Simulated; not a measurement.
## Run report: SiO, geometry relaxation (part 1 of 3)

System: SiO (slab, 8 atoms in the cell).
Method: DFT PBE+D3(BJ), scalar-relativistic, plane waves, PAW, PAW set soft_1, no spin polarisation.

The input holds or restrains some coordinates. Forces given for the steps count only the free coordinates.

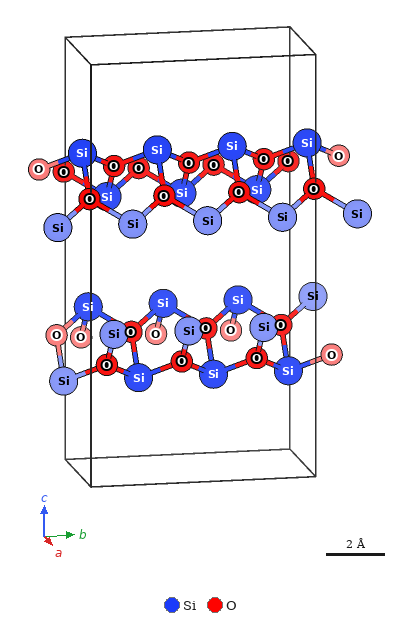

*The structure as given in the input (ball-and-stick view of the 1 × 3 repeat of the cell, with the vacuum cut short, seen slightly off an axis; neighbours outside the cell are drawn fainter). An atom can appear more than once, as a periodic image.*

### Input
```yaml
crystal:
  lattice:
    - [4.4348229101, 0.0, 0.0]
    - [0.0, 2.6747402367, 0.0]
    - [0.0, 0.0, 21.7143812032]
  atoms:
    - { symbol: Si, position: [0.167983186, 0.25, 0.3043868423] }
    - { symbol: Si, position: [0.667983186, 0.75, 0.2072359308] }
    - { symbol: O, position: [0.392016814, 0.75, 0.2703220128] }
    - { symbol: O, position: [-0.107983186, 0.25, 0.2413537968] }
    - { symbol: Si, position: [0.667983186, 1.0, 0.5820573542] }
    - { symbol: Si, position: [0.167983186, 0.5, 0.484907327] }
    - { symbol: O, position: [0.443949558, 0.5, 0.5479397653] }
    - { symbol: O, position: [0.943949558, 1.0, 0.5189721347] }
basis:
  ecutwfc: 420
kpoints:
  mp_grid: { grid: [6, 10, 1] }
hamiltonian:
  xc: pbe
  pseudopotentials: { kind: paw, paw: { folder: soft_1 } }
  dispersion: d3bj
scf:
  occupations: { method: gaussian, width: 0.05 }
output:
  forces: true
  eigenvalues: true
relax:
  adjacent_minimum: "off"
  f_tol: 0.003
  max_steps: 20
  constraints: [{ site: 1 }, { sites: [0, 2, 3, 4, 5, 6, 7], fix: xy }]
efield:
  axis: 3
  dipole_correction: true
  ramp_width: 0.04
```

Run on 1 thread of Arm Neoverse V1, 24 GiB of memory available, shared host.

Run as:
```bash
dft run input.yaml --threads 1 --pin off --max-ram 3072MiB --backend cpu --events-out ev --progress --plain --runs-dir out
```

### What the program printed
```
Engine: dft, aarch64-unknown-linux-gnu
Pseudopotentials: kind: paw
Pseudopotential: Si, paw, valence charge 4, recommended cutoff 420 eV (normal), [file]
Pseudopotential: O, paw, valence charge 6, recommended cutoff 420 eV (normal), [file]
Functional definition: PBE
  parameter kappa = 0.804
  parameter beta = 0.06672455060314922
  exchange = pbe_x(kappa = kappa, mu = beta*pi^2/3)
  correlation = pbe_c(beta = beta)
Crystal: 8 atoms, lattice volume = 257.576 Å³
Basis set: ecut = 420 eV, 5095 PW (Γ), exchange–correlation on 60×36×300 points (8 copies of the dense FFT grid, shifted against one another)
Bands: 28, of which v1, the nominal top of the filled ones, is band 20 counted from 1 (19 counted from 0)
Symmetry: 1 space group operations
k-points: 32 of 60 (time reversal used)
Non-local potential: Si, projectors of the file, l = 0: 2, l = 1: 2, l = 2: 1
Non-local potential: O, projectors of the file, l = 0: 2, l = 1: 2, l = 2: 1
PAW form: soft (Blöchl's): semilocal exchange-correlation on the pseudo side does not see the compensation charge
PAW one-centre angular grid: Si, 110 points (default); XC on 64 Gauss nodes
PAW one-centre angular grid: O, 110 points (default); XC on 64 Gauss nodes
Initial density: superposition of atomic densities (neutral atoms: chi_scale 0, normalization atom)
Initial wavefunctions: pseudopotential atomic-orbital guess
Functional: x = pbe(κ = 0.804, μ = 0.2195149727645171), c = pbe(β = 0.06672455060314922)
SCF iter   1: F=—  HF=-4819.447897 eV  |F-HF|=—  |Δ(HF+E_count)|=         —  Δρ=8.61e-2  dr2=1.77e1  ethr=3.10e-3  p=-0.000 e·Å  D=-4.11e-7 V/Å  ΔV_dip=0.00 eV  dr2_dipole=5.14e-8  V_vac-E_F(+/−)=5.70/5.70 eV  ⟨swp⟩=10.0  Hψ=5755  notcnv=0
efield: sawtooth ramp at fractional position 0.8746 (placed from the atoms, in the widest stretch of the axis that holds none; the zero of the levels goes with the place), width 0.0400; the density the first Hamiltonian is built on has a dipole p = -0.000 e·Å; the dipole correction subtracts the counter field D = -4.11e-7 V/Å, which shifts the + side's vacuum level by +0.00 eV against the − side's; the planar-averaged density in the ramp window peaks in size at 1.9e-6 e/Å³
preconditioner: auto → Resta (q_TF=auto, 2.000 Å⁻¹)  ε∞=2.4  [insulator: Δε(μ)=1.033 eV  Ē_g=11.196 eV  σ=0.050 eV  W_gap=1.00  n_scr=30 (ndim 8)  ℏωp=13.1 eV  f_vac=0.459  D(μ)=0.00/eV (n_scr^D=0)  ε∞_Penn≈2.4  vacuum switching on, ρ_ref=9.1e-3 e/Å³]
SCF iter   2: F=—  HF=-4815.067685 eV  |F-HF|=—  |Δ(HF+E_count)|=    4.38e0  Δρ=3.75e-2  dr2=1.85e0  ethr=3.10e-3  p=0.000 e·Å  D=5.55e-5 V/Å  ΔV_dip=-0.00 eV  dr2_dipole=1.03e-7  V_vac-E_F(+/−)=4.80/4.80 eV  ⟨swp⟩=4.1  Hψ=2690  notcnv=0  defer=116
SCF iter   3: F=—  HF=-4814.701860 eV  |F-HF|=—  |Δ(HF+E_count)|=   3.66e-1  Δρ=1.35e-2  dr2=3.01e-1  ethr=3.10e-3  p=-0.000 e·Å  D=-1.17e-5 V/Å  ΔV_dip=0.00 eV  dr2_dipole=2.57e-9  V_vac-E_F(+/−)=4.94/4.94 eV  ⟨swp⟩=2.4  Hψ=1743  notcnv=0  defer=117
SCF iter   4: F=—  HF=-4814.679497 eV  |F-HF|=—  |Δ(HF+E_count)|=   2.24e-2  Δρ=1.29e-3  dr2=6.23e-3  ethr=7.52e-4  p=0.000 e·Å  D=6.27e-5 V/Å  ΔV_dip=-0.00 eV  dr2_dipole=1.22e-7  V_vac-E_F(+/−)=4.68/4.68 eV  ⟨swp⟩=2.8  Hψ=1425  notcnv=0  defer=117
SCF iter   5: F=—  HF=-4814.680185 eV  |F-HF|=—  |Δ(HF+E_count)|=   6.88e-4  Δρ=4.10e-4  dr2=6.26e-4  ethr=1.56e-5  p=-0.000 e·Å  D=-5.84e-5 V/Å  ΔV_dip=0.00 eV  dr2_dipole=1.04e-7  V_vac-E_F(+/−)=4.71/4.71 eV  ⟨swp⟩=2.3  Hψ=1341  notcnv=0  defer=117
SCF iter   6: F=—  HF=-4814.680541 eV  |F-HF|=—  |Δ(HF+E_count)|=   3.56e-4  Δρ=1.83e-4  dr2=5.93e-4  ethr=1.56e-6  p=0.000 e·Å  D=9.38e-5 V/Å  ΔV_dip=-0.00 eV  dr2_dipole=2.74e-7  V_vac-E_F(+/−)=4.67/4.67 eV  ⟨swp⟩=2.2  Hψ=1319  notcnv=0  defer=117
SCF iter   7: F=—  HF=-4814.680492 eV  |F-HF|=—  |Δ(HF+E_count)|=   4.89e-5  Δρ=5.15e-5  dr2=5.64e-6  ethr=1.48e-6  p=-0.000 e·Å  D=-1.53e-5 V/Å  ΔV_dip=0.00 eV  dr2_dipole=6.38e-9  V_vac-E_F(+/−)=4.69/4.69 eV  ⟨swp⟩=3.0  Hψ=1229  notcnv=0  defer=117
SCF iter   8: F=—  HF=-4814.680505 eV  |F-HF|=—  |Δ(HF+E_count)|=   1.24e-5  Δρ=1.80e-5  dr2=7.94e-7  ethr=1.41e-8  p=0.000 e·Å  D=1.40e-5 V/Å  ΔV_dip=-0.00 eV  dr2_dipole=6.97e-9  V_vac-E_F(+/−)=4.69/4.69 eV  ⟨swp⟩=2.1  Hψ=1507  notcnv=0  defer=117
SCF iter   9: F=—  HF=-4814.680505 eV  |F-HF|=—  |Δ(HF+E_count)|=   3.89e-7  Δρ=2.09e-5  dr2=9.54e-7  ethr=5.62e-10  p=-0.000 e·Å  D=-2.68e-5 V/Å  ΔV_dip=0.00 eV  dr2_dipole=1.95e-8  V_vac-E_F(+/−)=4.69/4.69 eV  ⟨swp⟩=17.0  Hψ=6596  notcnv=0
iter 10 did not close the SCF: its close was put off until two iterations running show no level that it waits for move by more than its bar (scf_convergence_deferred on its scf_iter line)
SCF iter  10: F=-4814.680505 eV  HF=-4814.680505 eV  |F-HF|=7.14e-9  |Δ(HF+E_count)|=   2.07e-7  Δρ=1.90e-6  dr2=9.09e-9  ethr=5.62e-10  p=0.000 e·Å  D=1.68e-7 V/Å  ΔV_dip=-0.00 eV  dr2_dipole=7.08e-11  V_vac-E_F(+/−)=4.69/4.69 eV  ⟨swp⟩=4.0  Hψ=3785  notcnv=0
SCF iter  11: F=-4814.680505 eV  HF=-4814.680505 eV  |F-HF|=8.44e-10  |Δ(HF+E_count)|=   9.74e-9  Δρ=4.46e-7  dr2=1.03e-9  ethr=2.27e-11  p=-0.000 e·Å  D=-4.32e-6 V/Å  ΔV_dip=0.00 eV  dr2_dipole=2.60e-10  V_vac-E_F(+/−)=4.69/4.69 eV  ⟨swp⟩=2.4  Hψ=2877  notcnv=0
SCF 1 converged in 11 iterations: F = -4814.680505 eV  dr2 = 1.03e-9
  greatest PAW one-centre occupation: 0.865 electrons in one spin orbital (limit 2), on the O atom at site 7 (counted from 0), in its partial waves of l = 0
relax step   1: F+E_penalty+E_count = -4814.68050472 eV  Δ(F+E_penalty+E_count) = +0.000e0 eV  max|allowed force component| = 2.747e-2 eV/Å  Δτ_max = 0.0000 Å  (11 SCF iters, dr2 threshold 2.25e-7 eV, accepted)
Initial density: handed on by an earlier stage of this run
Initial wavefunctions: those handed on with the density
iter 1 solved again at ethr=6.69e-5 eV; its pass at ethr=3.10e-3 eV (dr2=2.68e-2 eV) is discarded
SCF iter   1: F=—  HF=-4814.688498 eV  |F-HF|=—  |Δ(HF+E_count)|=         —  Δρ=4.01e-3  dr2=2.74e-2  ethr=6.69e-5  p=-0.000 e·Å  D=-3.87e-6 V/Å  ΔV_dip=0.00 eV  dr2_dipole=2.70e-5  V_vac-E_F(+/−)=4.68/4.68 eV  ⟨swp⟩=2.1  Hψ=4029  notcnv=0  defer=116
efield: sawtooth ramp at fractional position 0.8746 (handed on by an earlier solve), width 0.0400; the density the first Hamiltonian is built on has a dipole p = -0.000 e·Å; the dipole correction subtracts the counter field D = -3.87e-6 V/Å, which shifts the + side's vacuum level by +0.00 eV against the − side's; the planar-averaged density in the ramp window peaks in size at 2.6e-6 e/Å³
preconditioner: auto → Resta (q_TF=auto, 2.000 Å⁻¹)  ε∞=2.7  [insulator: Δε(μ)=1.039 eV  Ē_g=9.941 eV  σ=0.050 eV  W_gap=1.00  n_scr=30 (ndim 8)  ℏωp=13.1 eV  f_vac=0.493  D(μ)=0.00/eV (n_scr^D=0)  ε∞_Penn≈2.7  vacuum switching on, ρ_ref=7.2e-3 e/Å³]
SCF iter   2: F=—  HF=-4814.682137 eV  |F-HF|=—  |Δ(HF+E_count)|=   6.36e-3  Δρ=1.96e-3  dr2=5.78e-3  ethr=6.69e-5  p=0.001 e·Å  D=8.20e-4 V/Å  ΔV_dip=-0.02 eV  dr2_dipole=6.99e-6  V_vac-E_F(+/−)=4.67/4.69 eV  ⟨swp⟩=2.4  Hψ=1295  notcnv=0  defer=116
SCF iter   3: F=—  HF=-4814.681737 eV  |F-HF|=—  |Δ(HF+E_count)|=   4.00e-4  Δρ=6.89e-4  dr2=1.02e-3  ethr=1.44e-5  p=-0.002 e·Å  D=-1.19e-3 V/Å  ΔV_dip=0.03 eV  dr2_dipole=4.16e-5  V_vac-E_F(+/−)=4.71/4.68 eV  ⟨swp⟩=2.0  Hψ=1390  notcnv=0  defer=116
SCF iter   4: F=—  HF=-4814.681576 eV  |F-HF|=—  |Δ(HF+E_count)|=   1.61e-4  Δρ=2.22e-4  dr2=8.19e-5  ethr=2.56e-6  p=0.000 e·Å  D=1.46e-4 V/Å  ΔV_dip=-0.00 eV  dr2_dipole=7.77e-7  V_vac-E_F(+/−)=4.69/4.69 eV  ⟨swp⟩=2.0  Hψ=1378  notcnv=0  defer=116
SCF iter   5: F=—  HF=-4814.681642 eV  |F-HF|=—  |Δ(HF+E_count)|=   6.57e-5  Δρ=5.89e-5  dr2=1.35e-5  ethr=2.05e-7  p=0.000 e·Å  D=1.06e-4 V/Å  ΔV_dip=-0.00 eV  dr2_dipole=7.61e-7  V_vac-E_F(+/−)=4.68/4.69 eV  ⟨swp⟩=2.0  Hψ=1336  notcnv=0  defer=116
SCF iter   6: F=—  HF=-4814.681658 eV  |F-HF|=—  |Δ(HF+E_count)|=   1.57e-5  Δρ=1.67e-5  dr2=8.30e-7  ethr=3.37e-8  p=-0.000 e·Å  D=-7.09e-5 V/Å  ΔV_dip=0.00 eV  dr2_dipole=1.33e-8  V_vac-E_F(+/−)=4.69/4.69 eV  ⟨swp⟩=2.0  Hψ=1260  notcnv=0  defer=116
SCF iter   7: F=—  HF=-4814.681658 eV  |F-HF|=—  |Δ(HF+E_count)|=   4.64e-7  Δρ=4.14e-6  dr2=8.89e-8  ethr=2.08e-9  p=-0.000 e·Å  D=-3.63e-5 V/Å  ΔV_dip=0.00 eV  dr2_dipole=1.29e-8  V_vac-E_F(+/−)=4.69/4.69 eV  ⟨swp⟩=2.0  Hψ=1328  notcnv=0  defer=116
SCF iter   8: F=-4814.681658 eV  HF=-4814.681658 eV  |F-HF|=3.86e-8  |Δ(HF+E_count)|=   4.79e-8  Δρ=1.95e-6  dr2=3.67e-8  ethr=1.18e-10  p=-0.000 e·Å  D=-7.40e-5 V/Å  ΔV_dip=0.00 eV  dr2_dipole=9.26e-9  V_vac-E_F(+/−)=4.69/4.69 eV  ⟨swp⟩=14.3  Hψ=5141  notcnv=0
SCF 2 converged in 8 iterations: F = -4814.681658 eV  dr2 = 3.67e-8
relax step   2: F+E_penalty+E_count = -4814.68165800 eV  Δ(F+E_penalty+E_count) = -1.153e-3 eV  max|allowed force component| = 1.257e-2 eV/Å  Δτ_max = 0.0592 Å  (8 SCF iters, dr2 threshold 4.72e-8 eV, accepted)
```
